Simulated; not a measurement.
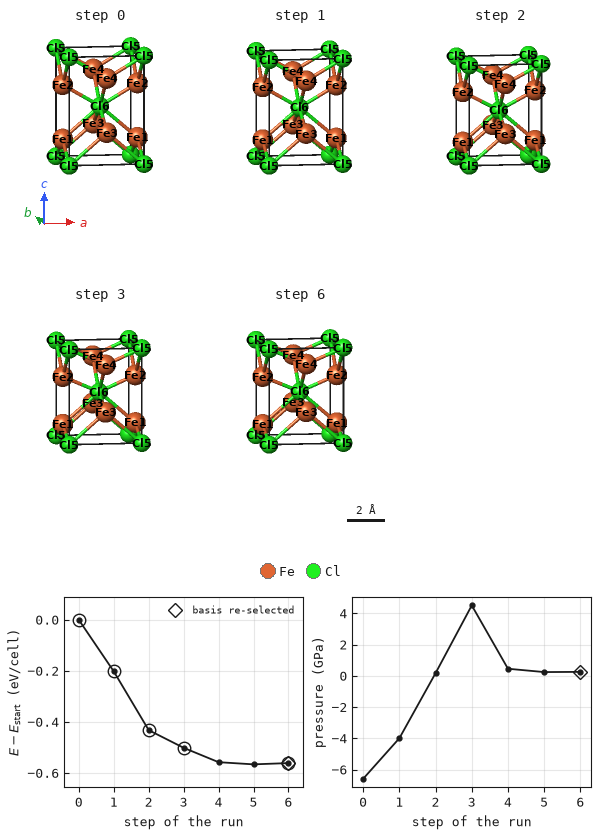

Frames of a relaxation of crystalline Fe₂Cl (built on the tetragonal zirconia_137 type) (coarse preliminary run), marked on the history of the run. Style: ball-and-stick. Shown: the cell of the calculation, slightly off an axis.

Case: anti-tetragonal zirconia type (P4_2/nmc, No. 137).

Theory: DFT PBE, scalar-relativistic, plane waves, PAW. Settings: plane-wave cutoff 420 eV; k-point mesh 4 × 4 × 4; occupations gaussian; smearing width 0.1 eV; collinear spin; cell and atoms relaxed; force threshold 0.04 eV/Å; at most 70 steps.

> What happens along the run?

Over 5 accepted moves (6 points after the start) the energy falls by 0.561 eV per cell of the calculation. The largest force component goes from 0.27 to 0.039 eV/Å. The pressure goes from −6.58 to 0.26 GPa. At 1 point the geometry stayed and the basis and grid were re-selected for the new cell (energy shift of 4.9 meV per cell of the calculation at most each time). The largest moves relative to the cell, 0.20 Å, are those of Fe1, Fe2, Fe3 and Fe4. Fe2 goes along −c. Cl stays in place. The volume changes by −13.3 %, with a = b 4.136 → 4.103 Å (−0.8 %), c 5.954 → 5.243 Å (−11.9 %). Near-neighbour distances that change, for instance: Fe1–Fe2 2.977 → 2.622 Å, Fe1–Cl5 2.395 → 2.224 Å, Fe1–Cl6 2.721 → 2.705 Å. Bond angles that change, for instance: Cl5–Fe1–Cl5 119.4° → 134.5°, Cl5–Fe1–Cl6 109.1° → 104.6°. The space group stays P4_2/nmc (No. 137). Energy changes below include the shifts from bases selected anew. From step 0 to 1: volume −5.8 %, energy −0.202 eV per cell of the calculation. From step 1 to 2: Fe atoms move most (0.06 Å), volume −8.5 %, energy −0.230 eV per cell of the calculation. From step 2 to 3: Fe atoms move most (0.12 Å), volume −4.4 %, energy −69.1 meV per cell of the calculation. From step 3 to 6: Fe atoms move most (0.02 Å), volume +5.2 %, energy −59.8 meV per cell of the calculation.

Limits of the set-up: the k-point mesh may be coarse for a cell with partly filled bands.

Run time: the PBE cell relaxation behind this (6 atoms in its input) needed 1.8 min (wall time) on one thread of Arm Neoverse V1, with a peak memory of 0.47 GiB. Command: `dft run input.yaml --threads 1 --pin off --max-ram 2560MiB --backend cpu --events-out ev --progress --plain --runs-dir out`. The host was shared with other jobs. The program was a development build.
